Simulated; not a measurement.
# How settings change the result for Al(111)/Mo(100) interface (82 atoms), part 3 of 3

One fixed geometry of Al(111)/Mo(100) interface (82 atoms) is solved on a ladder of settings. A setting counts as converged where the r.m.s. difference of forces stays under 1 % of the r.m.s. force.

Kohn-Sham DFT, PBE, PAW (set soft_2), plane waves.

The cell: 40 Al and 42 Mo. The host structure and its lattice constant were typed by rule, without a check against the phase diagram.

So far. Step 7 (Cutoff 250 eV): Forces differ from the reference by 29 meV/Å r.m.s., 9.8 % of their size, far over a tolerance of 1 %; the energy by +322 meV/atom and the pressure by +1.1 GPa. The setting is coarser than the default on purpose. Step 8 (Γ point alone): Forces differ from the reference by 120 meV/Å r.m.s., 40 % of their size, far over a tolerance of 1 %; the energy by -16 meV/atom and the pressure by -0.44 GPa. The setting is coarser than the default on purpose.

**10. The reference in detail (continued)**

Planar average of the electrostatic potential energy along the normal, with the Fermi level as zero, after a running mean with a triangular window 4 Å wide at its base:

```
height (Å)  potential energy (eV)
       0.0                  -5.20
       0.4                  -4.14
       0.8                  -3.47
       1.2                  -3.19
       1.5                  -3.14
       1.9                  -3.25
       2.3                  -3.62
       2.7                  -4.38
       3.1                  -5.49
       3.5                  -6.75
       3.8                  -7.63
       4.2                  -9.03
       4.6                 -10.42
       5.0                 -11.38
       5.4                 -11.84
       5.8                 -12.17
       6.1                 -12.41
       6.5                 -12.52
       6.9                 -12.25
       7.3                 -11.91
       7.7                 -11.49
       8.1                 -10.61
       8.4                  -9.73
       8.8                  -8.26
       9.2                  -6.90
       9.6                  -5.61
```

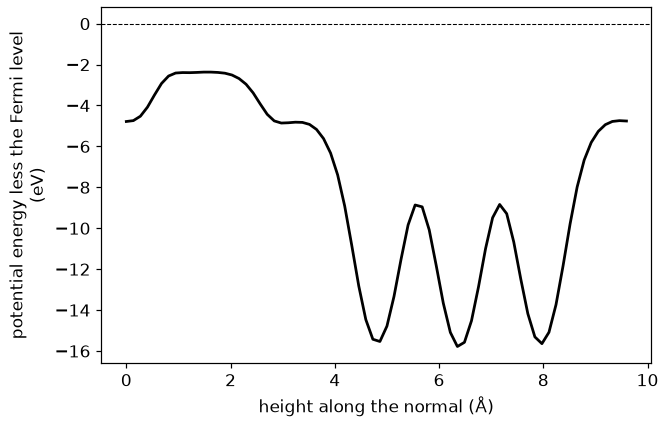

Planar average of the electrostatic potential energy; the dashed line is the Fermi level.

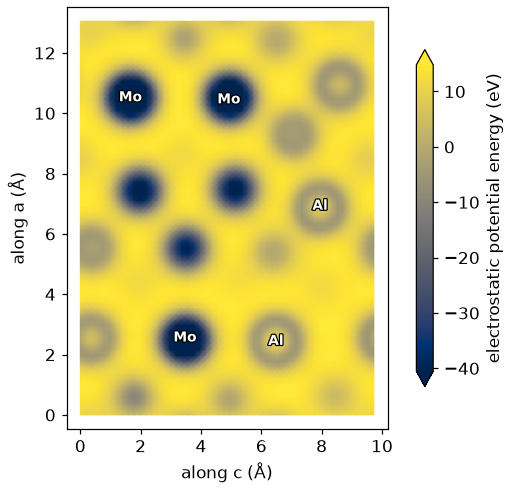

Electrostatic potential energy in the ca plane at fractional y = 0.177, with atoms of Al and Mo within 0.2 Å of it. With pseudopotentials it is smooth inside the atoms' cores, unlike the true potential. The map starts off the cell's origin, so that atoms lie inside it.

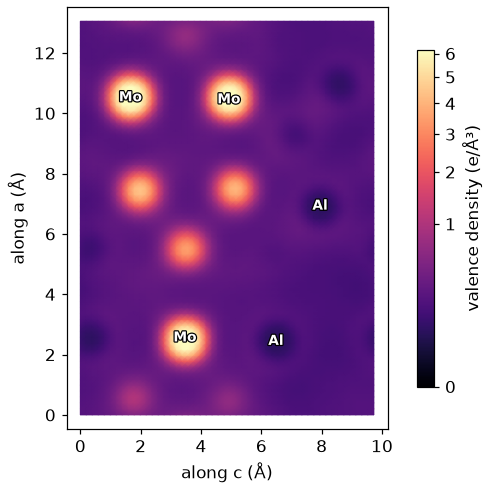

Valence density in the ca plane at fractional y = 0.177, with atoms of Al and Mo within 0.2 Å of it. It is the smooth field of the valence electrons, not physical close to the nuclei. The map starts off the cell's origin, so that atoms lie inside it. The colour scale is stretched toward low values.

Mean Löwdin charges: Al -0.00, Mo +0.10 e (they miss 0.59 % of the electrons, so they add up to more than the cell's charge). Among metals such projection charges depend strongly on the orbitals used and are no measure of ionicity. Within 0.4 eV of the Fermi level the largest share is Mo d (76 % of the projected weight).

**11. Distances and neighbours**

Bonds and neighbours are counted at the geometry of the runs.

Density 6.21 g/cm³, 16.65 Å³ an atom.

g(r), total and by pair (bins of 0.2 Å):

```
r (Å)  total  Mo-Mo  Mo-Al  Al-Al
 2.20   0.03   0.00   0.00   0.13
 2.40   0.25   0.00   0.00   1.06
 2.60   2.21   2.25   2.67   1.20
 2.80   3.95   6.93   2.29   4.13
 3.00   1.44   0.47   0.86   3.77
 3.20   1.92   5.21   0.45   1.36
 3.40   0.34   0.33   0.00   1.06
 3.60   0.30   0.00   0.20   0.83
 3.80   0.22   0.00   0.22   0.47
 4.00   0.08   0.00   0.12   0.09
 4.20   0.30   0.04   0.33   0.55
 4.40   1.89   2.98   1.56   1.35
 4.60   0.99   1.24   0.81   1.11
 4.80   0.70   0.06   0.59   1.65
 5.00   0.78   0.10   1.07   0.92
 5.20   2.64   3.75   2.73   1.23
 5.40   1.91   1.88   2.38   0.94
 5.60   1.10   0.44   1.39   1.21
 5.80   0.49   0.00   0.55   0.91
 6.00   0.20   0.00   0.23   0.36
 6.20   0.39   0.53   0.13   0.74
 6.40   0.49   0.73   0.25   0.75
 6.60   0.51   0.26   0.71   0.39
 6.80   1.41   0.90   1.90   0.94
 7.00   1.97   2.03   2.13   1.57
 7.20   1.56   1.50   1.83   1.07
 7.40   0.78   0.33   1.04   0.72
 7.60   0.85   0.42   1.07   0.87
```

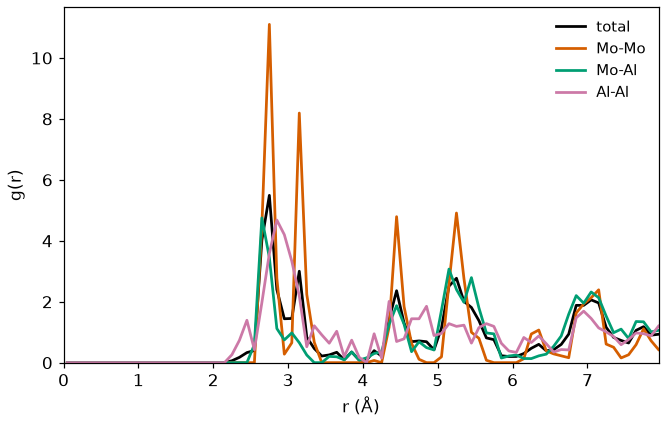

Pair distribution functions.

The surroundings of Al2, which bears the longest force, nearest first, numbered as they follow in the input and with coordinates relative to it.

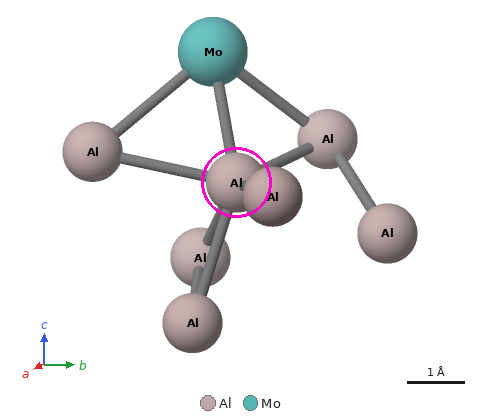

The atoms of the table, within 2.8 Å (arrows a, b, c point along x, y, z); some may hide others; the central atom is ringed.

```
atom      x      y      z  distance (Å)  Löwdin charge (e)     Fx     Fy  Fz (eV/Å)
 Al2   0.00   0.00   0.00          0.00              -0.05  -0.70  -0.37       0.81
Al10   1.97   1.10   0.00          2.26              -0.05   0.70   0.37       0.81
Al13  -1.58  -1.00  -1.54          2.43              -0.01   0.49   0.13      -0.30
Mo74  -1.03  -0.65   2.21          2.52               0.02  -0.16  -0.08       0.48
 Al4  -2.30   1.16   0.55          2.63               0.00  -0.06  -0.01       0.15
Al32   0.09  -2.59   0.50          2.64               0.02  -0.05  -0.15      -0.31
Al11   0.83  -0.61  -2.43          2.64              -0.10  -0.52  -0.07      -0.32
Al12  -0.52   2.64  -0.90          2.84               0.00  -0.25   0.52       0.38
```

**12. Outcome**

```json
{
 "free energy per atom": "-2800.5674 eV/atom",
 "density": "6.212 g/cm³",
 "pressure": "-0.6597 GPa",
 "r.m.s. force component": "0.2976 eV/Å",
 "wall time of the 7 DFT runs": "40 min"
}
```

In words: Tightening the reference moves its forces by 0.0012 % with the preset high at the same cutoff, within the tolerance. No finished run tests a higher cutoff or a denser k-mesh on its own, so convergence there is open, and in a cell without a clear gap sampling can be the largest error. Of the other numerical variants, cutoff 300 eV (4.0 %), cutoff 250 eV (9.8 %) and Γ point alone (40 %) lie over 1 %. Among the changes of functional, dispersion, potentials or spin set against this reference, r2SCAN+rVV10 (500 eV) moves the forces most, by 50 meV/Å r.m.s. (17 %).

168 levels are partly filled, by over 2 % (on the run's k-points), as in a metal.

**Limits.** The geometry was minimised with a classical potential and isn't relaxed at this level: its force components are 0.30 eV/Å r.m.s. The stress is far from hydrostatic: its diagonal is 0.4, 0.8, -3.2 GPa, compression counted positive.

Wall times in the study that this comes from, which may hold more runs than are used here (Al20Mo21, 82 atoms), all on 4 threads of Arm Neoverse V2, shared host:

| run | level | k-mesh | cutoff | runs | wall time |
| --- | --- | --- | --- | --- | --- |
| SCF and DOS | PBE | 2×2×2 | 420 eV | 2 | 5.2 to 5.5 min each |
| SCF and DOS | r2SCAN | 2×2×2 | 500 eV | 1 | 9.8 min |
| SCF and DOS | r2SCAN+rVV10 | 2×2×2 | 500 eV | 1 | 13 min |
| SCF and DOS (altered settings) | PBE | 2×2×2 | 300 eV | 1 | 3 min |
| SCF and DOS (altered settings) | PBE | 2×2×2 | 250 eV | 1 | 2.5 min |
| SCF and DOS (altered settings) | PBE | 1×1×1 | 420 eV | 1 | 28 s |

[Logs are printed without paths, hosts, clocks, repeated set-up lines and the standing remarks that a program may print on its own settings, such as how far it seeks lower states.]

[Hosts, paths, dates, database ids (printed as entryN), source tags and the programs' standing remarks are cut or masked in the printed files.]
